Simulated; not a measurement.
# Infrared and Raman spectrum of PbO from first principles

PbO, trigonal, space group P3̄m1 (No. 164); a = 3.998 Å and c = 6.369 Å. The modes were computed with PBEsol by finite displacements in a 1 × 1 × 1 supercell (a plane-wave cutoff of 420 eV and 9 × 9 × 4 k-points in the supercell), at the computed lattice constants. Each line is drawn with a width of 10 cm⁻¹, chosen for the plot; the lines are those of transverse modes, and the longitudinal ones of polar modes lie higher.

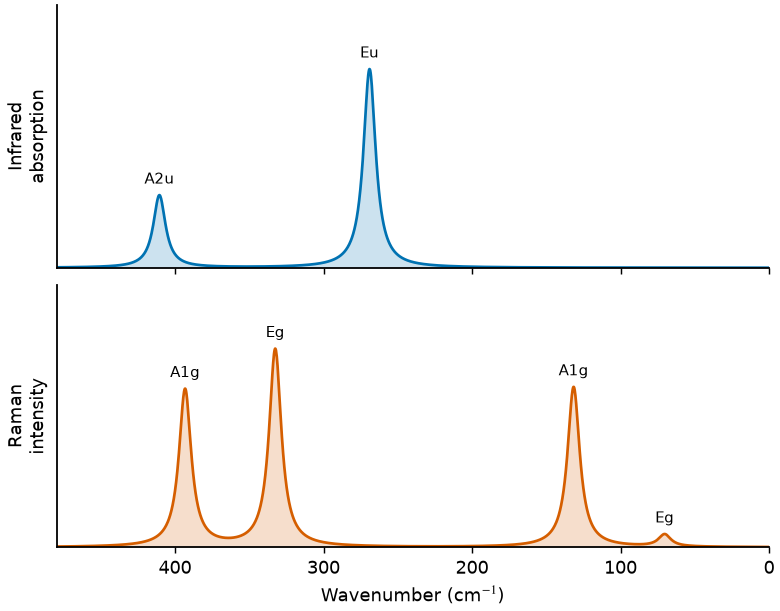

Of the 12 modes at the zone centre three are acoustic. The other 9 lie at six frequencies. The strongest infrared line is the Eu one at 269.0 cm⁻¹. In the Raman spectrum the Eg mode at 332.5 cm⁻¹ is the strongest. The crystal has a centre of inversion, so no mode shows in both spectra.

| frequency (cm⁻¹) | modes | symmetry | infrared (strongest = 100) | Raman (strongest = 100) |
| --- | --- | --- | --- | --- |
| 70.3 | 2 | Eg | 0 | 6.2 |
| 131.6 | 1 | A1g | 0 | 81 |
| 269.0 | 2 | Eu | 100 | 0 |
| 332.5 | 2 | Eg | 0 | 100 |
| 393.2 | 1 | A1g | 0 | 80 |
| 410.5 | 1 | A2u | 36 | 0 |

The structure was drawn up for calculations; no measured crystal of this kind stands behind it.

Run time: 19 min on 4 threads of Arm Neoverse N1, shared host (DFPT phonons and Raman tensors, PBEsol, PbO, 4 atoms, k-mesh 9×9×4, cutoff 420 eV).
